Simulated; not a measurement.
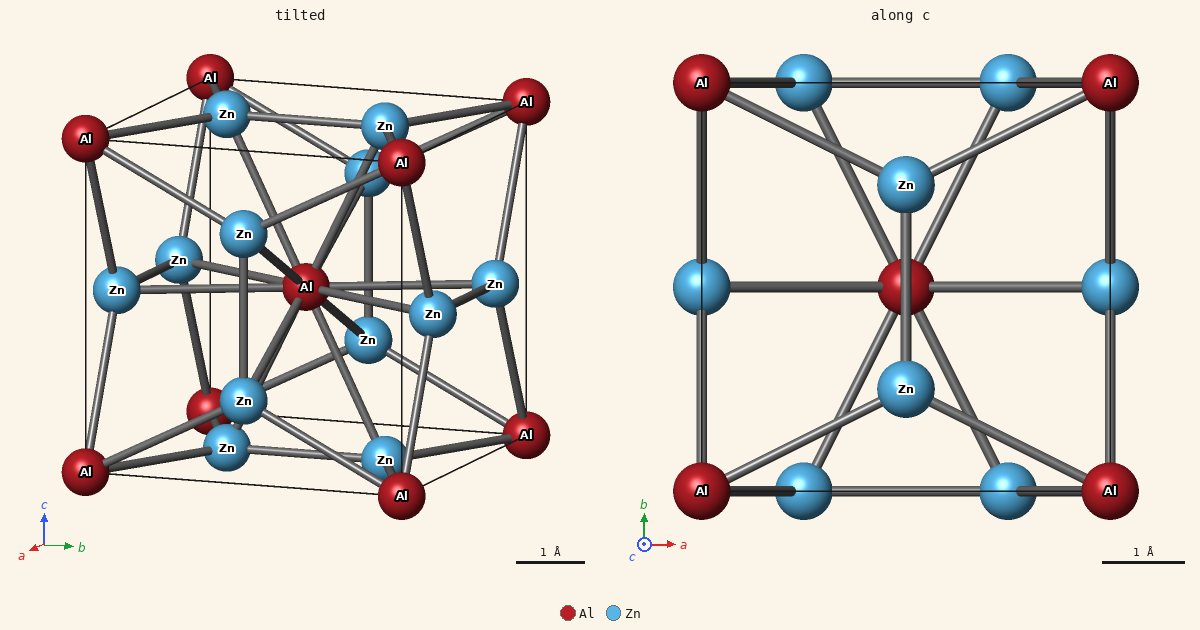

Drawn in the ball-and-stick manner and seen slightly off an axis and along the c axis. The lines enclose the conventional unit cell; boundary atoms appear with their images.

AlZn3, Cr₃Si (A15) type, space group Pm-3n (No. 223), a = 5.040 Å, b = 5.040 Å, c = 5.040 Å, α = 90.00°, β = 90.00°, γ = 90.00°. The cell started as a structure type filled with these elements by a generator (whether the compound takes this form wasn't checked). Earlier steps of the study may have refined or changed the cell and positions. It was run through an electronic-structure code as a DFT input.

This one geometry was computed with an electronic-structure code (DFT, plane waves, PAW) at three levels of theory: PBE, r2SCAN and PBEsol.

Which level gives the highest pressure at this volume, and what does that say about its equilibrium volume?

Answer. Highest: PBE (0.0 GPa), which points to the largest equilibrium volume. Lowest, with the smallest volume: r2SCAN (-3.6 GPa) and PBEsol (-3.9 GPa). Levels within 0.5 GPa of each other can't be told apart.

How does the band gap change with the level of theory?

Answer. All levels give a metal.

Collect the results in a table.

Answer.
| level | cutoff (eV) | k-mesh of the run's cell | gap (eV) | pressure (GPa) |
| --- | --- | --- | --- | --- |
| PBE | 420 | 8×8×8 | metal | 0.0 |
| r2SCAN | 500 | 8×8×8 | metal | -3.6 |
| PBEsol | 420 | 8×8×8 | metal | -3.9 |

Gaps are taken on the k-mesh, the band path or extra points of each run.

Wall-clock times with 8 atoms in the input: PBEsol single point, 87 s; PBE single point, 88 s; r2SCAN single point, 2.3 min. They ran on one thread of Arm Neoverse V2. Launch command: `dft run input.yaml --threads 1 --pin off --max-ram 2048MiB --backend cpu --events-out ev --progress --plain --runs-dir out`. Each time covers all that its run computed. The hosts were shared, so the times are rough. The program was a development build.
